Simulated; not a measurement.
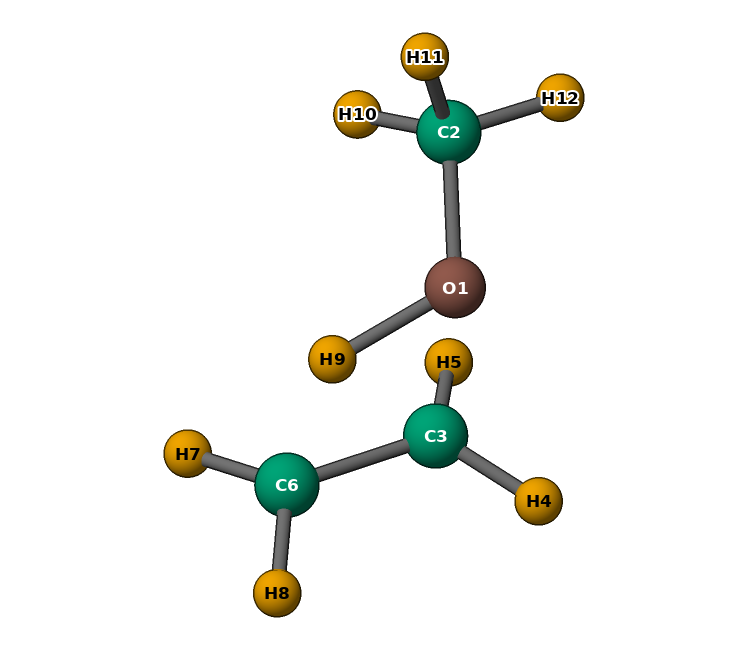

The questions are on Mulliken charges. Computed geometry: PBE0-D4/def2-TZVP saddle-point search. Method: RKS PBE0-D4/def2-TZVP.

Q: Which atom carries the highest charge (most positive or least negative)?

A: H9 (0.29 e).

Q: And the lowest?

A: C6 (−0.55 e).

Give the Mulliken charges atom by atom.

```csv
atom,value (e)
O1,−0.32
C2,−0.24
C3,−0.08
H4,0.14
H5,0.13
C6,−0.55
H7,0.13
H8,0.13
H9,0.29
H10,0.11
H11,0.13
H12,0.13
```

Mulliken values depend strongly on the basis set and can even reverse the polarity of a bond.

Timing: the PBE0-D4/def2-TZVP vibrational analysis behind this (12 atoms in its input) took 2.4 min of wall time on 4 threads (processor not recorded). The program was a development build.
